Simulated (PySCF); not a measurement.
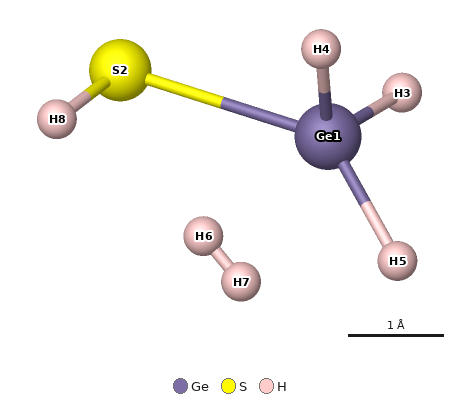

Figure 1. The starting structure (ball-and-stick view, seen at a tilt; atoms are numbered from 1 in the order of the input). Sticks mark near contacts. Bond lengths as drawn: Ge–H 1.49 to 1.59 Å, Ge–S 2.44 Å, H–H 0.62 Å and H–S 1.34 Å.

**GeH6S: geometry relaxation (part 1 of 2)**

The run: geometry relaxation of GeH6S. Method and program: RKS PBE0-D4/def2-TZVP, density fitting (PySCF 2.14.0).

The geometry is a transition state displaced along its imaginary mode. The reaction was set up to form Ge1–H7 and S2–H6 and to break Ge1–S2 and H6–H7 (atoms counted from 1 in the order of the input); sticks are drawn by distance alone.

**Input**
```python
import json, numpy as np
from pyscf import gto, scf, dft, mp, cc
EV, BOHR = 27.211386245988, 0.529177210903
mol = gto.M(atom="""
Ge -0.492249 -0.647689 -0.038716
S 1.646835 0.316123 0.641216
H 0.081715 -1.463740 -1.202770
H -0.680617 -1.329250 1.267914
H -1.938756 -0.173667 -0.496473
H 0.394036 1.049996 -0.698406
H -0.109871 1.142884 -1.052777
H 1.098906 1.105143 1.580013
""", basis="def2-tzvp", charge=0, spin=0, max_memory=7225, verbose=0)
def mean_field(mol, dm=None):
    mf = dft.RKS(mol, xc="pbe0").density_fit()
    mf.conv_tol = 1e-9; mf.grids.level = 4
    mf.kernel(dm0=dm)
    if not mf.converged: mf = mf.newton().run(mf.mo_coeff, mf.mo_occ)
    assert mf.converged
    return mf
def d4(mol):
    from pyscf.dispersion.dftd4 import DFTD4Dispersion
    real = gto.M(atom=[(mol.atom_pure_symbol(i), mol.atom_coord(i)) for i in range(8)], unit='B', charge=mol.charge, spin=None, basis='def2-svp', verbose=0)
    r = DFTD4Dispersion(real, xc="pbe0", atm=True).get_dispersion(grad=True); return r["energy"], r["gradient"]
def energy_and_gradient(mol, dm=None):
    mf = mean_field(mol, dm); e, g = d4(mol)
    return mf, (mf.e_tot + e) * EV, (mf.nuc_grad_method().kernel()[:8] + g) * EV / BOHR
out = {}
# rational-function steps on a BFGS-updated Hessian; the first Hessian (eV/A^2) comes from GFN2-xTB
H = np.load("h0.npy"); x = mol.atom_coords(unit="A").ravel(); dm = old = None; trust = 0.2; steps = []
for it in range(90):
    mol.set_geom_(x.reshape(-1, 3), unit="A"); mf, e, g = energy_and_gradient(mol, dm); g = g.ravel(); dm = mf.make_rdm1()
    print(f"relax step {it + 1}: E = {e:.6f} eV, largest force component {abs(g).max():.4f} eV/A", flush=True); steps.append([e, x.reshape(-1, 3).tolist(), (-g).reshape(-1, 3).tolist()])
    if abs(g).max() < 0.008: out['converged'] = True; break
    if old is not None:
        s, z = x - old[0], g - old[1]
        if s @ z > 1e-8: H = H + np.outer(z, z) / (s @ z) - np.outer(H @ s, H @ s) / (s @ H @ s)
        trust = max(0.03, trust / 2) if e > old[2] + 1e-4 else min(0.35, trust * 1.3)
    w, V = np.linalg.eigh(H); w = np.maximum(abs(w), 0.08); f = V.T @ g; M = np.diag(np.append(w, 0.0)); M[-1, :-1] = M[:-1, -1] = f
    dx = V @ (-f / (w - np.linalg.eigvalsh(M)[0])); big = np.linalg.norm(dx.reshape(-1, 3), axis=1).max(); dx *= min(1, trust / big)
    old = (x, g, e); x = x + dx
out.update(energy=e, forces=steps[-1][2], positions=steps[-1][1], steps=steps)
out['s2'] = mf.spin_square()[0]; out['nelec'] = mol.nelec
print(f"Total energy {out['energy']:.6f} eV, <S^2> {out['s2']:.4f}")
json.dump(out, open("out.json", "w"), default=float)
```

Launch command:
```bash
OMP_NUM_THREADS=4 python run.py
```

**Log**
```
relax step 1: E = -67438.203904 eV, largest force component 6.3407 eV/A
relax step 2: E = -67439.352567 eV, largest force component 3.0717 eV/A
relax step 3: E = -67440.137876 eV, largest force component 0.6279 eV/A
relax step 4: E = -67440.332083 eV, largest force component 0.8330 eV/A
relax step 5: E = -67440.341790 eV, largest force component 1.4310 eV/A
relax step 6: E = -67440.413524 eV, largest force component 0.5302 eV/A
relax step 7: E = -67440.406925 eV, largest force component 1.3215 eV/A
relax step 8: E = -67440.462327 eV, largest force component 0.3860 eV/A
relax step 9: E = -67440.468985 eV, largest force component 0.3303 eV/A
relax step 10: E = -67440.480175 eV, largest force component 0.1027 eV/A
relax step 11: E = -67440.483425 eV, largest force component 0.0726 eV/A
relax step 12: E = -67440.486348 eV, largest force component 0.0611 eV/A
relax step 13: E = -67440.487080 eV, largest force component 0.0380 eV/A
relax step 14: E = -67440.487305 eV, largest force component 0.0159 eV/A
relax step 15: E = -67440.487351 eV, largest force component 0.0135 eV/A
relax step 16: E = -67440.487408 eV, largest force component 0.0149 eV/A
relax step 17: E = -67440.487506 eV, largest force component 0.0153 eV/A
relax step 18: E = -67440.487683 eV, largest force component 0.0194 eV/A
relax step 19: E = -67440.488032 eV, largest force component 0.0402 eV/A
relax step 20: E = -67440.488455 eV, largest force component 0.0759 eV/A
relax step 21: E = -67440.488909 eV, largest force component 0.0505 eV/A
relax step 22: E = -67440.489056 eV, largest force component 0.0179 eV/A
relax step 23: E = -67440.489163 eV, largest force component 0.0190 eV/A
relax step 24: E = -67440.489238 eV, largest force component 0.0150 eV/A
relax step 25: E = -67440.489274 eV, largest force component 0.0161 eV/A
relax step 26: E = -67440.489298 eV, largest force component 0.0043 eV/A
```

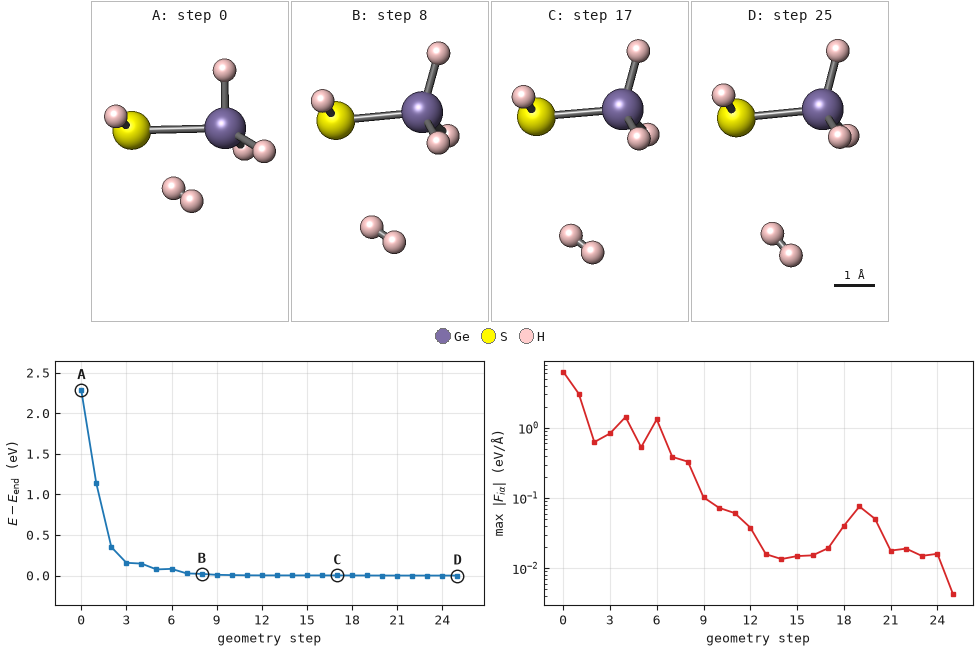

Figure 2. Frames of the relaxation (ball-and-stick view, seen on its broad side) above the curves, on which the letters mark them (the first geometry is step 0 here and step 1 in the log).

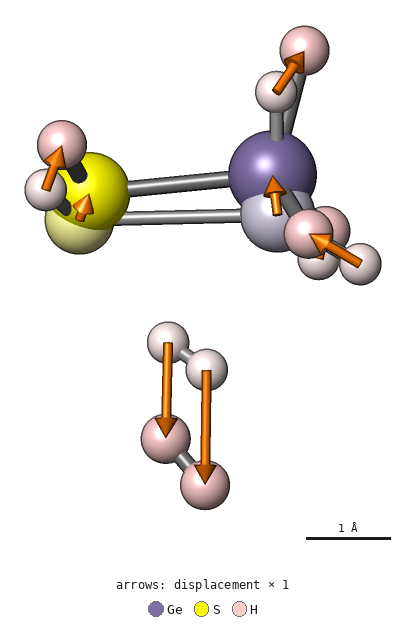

Figure 3. Start (faint) and end (solid) with the displacements as orange arrows, at true length (ball-and-stick view, seen on its broad side). The two geometries are laid on each other by the best rigid fit. The energy falls by 2.285 eV in 25 geometry steps. Largest force component: 6.3 eV/Å at the start, 0.0043 eV/Å at the end. The atom that moves furthest after the best rigid fit is H7 (1.38 Å). Largest moves by element: H 1.38 Å, Ge 0.50 Å, S 0.37 Å. Among the contacts that change: Ge1–S2 2.443 → 2.226 Å, H6–H7 0.623 → 0.748 Å, Ge1–H5 1.590 → 1.536 Å, Ge1–H4 1.486 → 1.537 Å. Among the angles that change: S2–Ge1–H5 139.4° → 110.3°, S2–Ge1–H4 92.7° → 110.3°, S2–Ge1–H3 95.4° → 104.8°. (Atoms are counted from 1 in the order of the input.)

```
Total energy -67440.489298 eV, <S^2> 0.0000
```

**Trajectory as extended XYZ (Å, eV, eV/Å), 26 frames, from step=1 to step=26**
```
8
Properties=species:S:1:pos:R:3:forces:R:3 step=1 energy=-67438.20390
Ge   -0.4922   -0.6477   -0.0387    0.7290  -0.3801   0.0772
S     1.6468    0.3161    0.6412   -0.4283  -0.8759   0.7202
H     0.0817   -1.4637   -1.2028   -0.0624  -0.0966   0.0774
H    -0.6806   -1.3293    1.2679   -0.3146  -0.8442   0.7788
H    -1.9388   -0.1737   -0.4965    0.9006   0.4183   0.3078
H     0.3940    1.0500   -0.6984    5.4803  -0.0731   3.0753
H    -0.1099    1.1429   -1.0528   -6.3407   1.8309  -5.0685
H     1.0989    1.1051    1.5800    0.0363   0.0207   0.0320
8
Properties=species:S:1:pos:R:3:forces:R:3 step=2 energy=-67439.35257
Ge   -0.4075   -0.6840    0.0373   -0.3348  -0.7877   0.1805
S     1.5483    0.2324    0.6728    0.2899  -0.1115   0.5200
H     0.0884   -1.5111   -1.1579    0.0000  -0.1088   0.0963
H    -0.7153   -1.4591    1.2996   -0.2225  -0.5760   0.2652
H    -1.7793   -0.0806   -0.4261    0.6411   0.3225   0.3123
H     0.3688    1.1617   -0.8192    2.7603   0.2795   1.2453
H    -0.1756    1.2575   -1.2029   -3.0717   1.0316  -2.6523
H     1.0723    1.0832    1.5965   -0.0623  -0.0495   0.0327
8
Properties=species:S:1:pos:R:3:forces:R:3 step=3 energy=-67440.13788
Ge   -0.3904   -0.7916    0.1257    0.0066  -0.5637   0.3641
S     1.5021    0.2432    0.7302    0.2080  -0.2677   0.0370
H     0.0738   -1.5995   -1.0985   -0.0017  -0.0001   0.0920
H    -0.7600   -1.7142    1.3108   -0.0333   0.0260  -0.1774
H    -1.6175    0.0350   -0.2903    0.1545   0.1397   0.2047
H     0.3908    1.3230   -0.9962    0.3925   0.2738  -0.0586
H    -0.2098    1.4076   -1.4124   -0.4962   0.3248  -0.6279
H     1.0109    1.0965    1.6305   -0.2303   0.0671   0.1659
8
Properties=species:S:1:pos:R:3:forces:R:3 step=4 energy=-67440.33208
Ge   -0.3424   -0.8656    0.2087   -0.8330   0.0276  -0.4465
S     1.4660    0.2282    0.7175    0.8120   0.3540   0.4014
H     0.0503   -1.7143   -1.0085   -0.0412   0.0204   0.0209
H    -0.7450   -1.7382    1.3762   -0.1560  -0.3011   0.3082
H    -1.5016    0.1181   -0.1429    0.2801  -0.3237   0.1076
H     0.3977    1.4404   -1.1858   -0.0356   0.1481  -0.1740
H    -0.2168    1.5122   -1.6078   -0.0309   0.1426  -0.1868
H     0.8918    1.0189    1.6420    0.0048  -0.0678  -0.0310
8
Properties=species:S:1:pos:R:3:forces:R:3 step=5 energy=-67440.34179
Ge   -0.3164   -0.9510    0.2526    1.4310   0.1756   0.3028
S     1.4937    0.3750    0.7739   -0.9401  -0.3892   0.3519
H     0.1292   -1.7431   -0.9677    0.0623  -0.1431  -0.0954
H    -0.7161   -1.8399    1.4178    0.0693  -0.2049   0.2286
H    -1.4376   -0.0498   -0.0774   -0.8837   0.6736  -0.2715
H     0.3504    1.5614   -1.3401   -0.8287   0.0774  -0.5933
H    -0.2903    1.5913   -1.7816    0.7685   0.0352   0.4277
H     0.7877    1.0562    1.7218    0.3216  -0.2244  -0.3513
8
Properties=species:S:1:pos:R:3:forces:R:3 step=6 energy=-67440.41352
Ge   -0.3703   -0.9092    0.2647   -0.1166   0.0073   0.2739
S     1.5055    0.2115    0.8515   -0.3116  -0.4256  -0.1281
H     0.0254   -1.7105   -0.9894   -0.0111   0.0933   0.0734
H    -0.8451   -1.9231    1.3802    0.2229   0.5302  -0.4025
H    -1.4851    0.1353   -0.0746    0.3025  -0.3890   0.1766
H     0.4551    1.5663   -1.3694   -0.4985   0.0995  -0.3838
H    -0.1650    1.6477   -1.8115    0.4856  -0.0106   0.2673
H     0.8804    0.9824    1.7470   -0.0730   0.0948   0.1233
8
Properties=species:S:1:pos:R:3:forces:R:3 step=7 energy=-67440.40693
Ge   -0.3491   -0.8796    0.2946   -0.7243  -0.7212  -0.3025
S     1.4292    0.2181    0.8099    1.3215   0.3122  -0.1336
H     0.0629   -1.7636   -0.8966   -0.0266   0.0925   0.0582
H    -0.7488   -1.7630    1.4714   -0.1303  -0.1533   0.1578
H    -1.5122    0.0320   -0.0828   -0.1215   0.1266  -0.0528
H     0.4125    1.5553   -1.4569    0.2500   0.0070   0.1557
H    -0.1848    1.6181   -1.8869   -0.2731   0.0702  -0.2650
H     0.8915    0.9835    1.7456   -0.2958   0.2663   0.3818
8
Properties=species:S:1:pos:R:3:forces:R:3 step=8 energy=-67440.46233
Ge   -0.3779   -0.9094    0.3011    0.0984   0.3860  -0.1472
S     1.4959    0.2040    0.8097   -0.0896  -0.0852  -0.0376
H     0.0142   -1.7881   -0.8931   -0.0483   0.0026   0.0327
H    -0.7967   -1.7309    1.5075   -0.0971  -0.2372   0.2032
H    -1.5125    0.0771   -0.0633    0.1610  -0.1324   0.0076
H     0.4361    1.5620   -1.4934   -0.1938   0.0432  -0.1486
H    -0.1741    1.6329   -1.9308    0.1785   0.0154   0.0658
H     0.9166    0.9539    1.7601   -0.0091   0.0078   0.0242
8
Properties=species:S:1:pos:R:3:forces:R:3 step=9 energy=-67440.46898
Ge   -0.3666   -0.9069    0.3055    0.0225  -0.2807   0.3303
S     1.4699    0.2179    0.8849   -0.1680   0.0247   0.1878
H     0.0543   -1.7622   -0.8864    0.0606  -0.0615  -0.0965
H    -0.8605   -1.8284    1.4617    0.1365   0.2568  -0.2257
H    -1.4656    0.0656   -0.1068   -0.1543   0.1153   0.0001
H     0.4586    1.6069   -1.5280   -0.1674   0.0367  -0.1294
H    -0.1368    1.6798   -1.9836    0.1618   0.0051   0.0731
H     0.8484    0.9293    1.8505    0.1085  -0.0963  -0.1396
```

The PBE0-D4/def2-TZVP run behind this (8 atoms in its input) took 85 s on 4 threads of Intel Xeon 6975P-C. The host was shared with other jobs, which can slow a run.
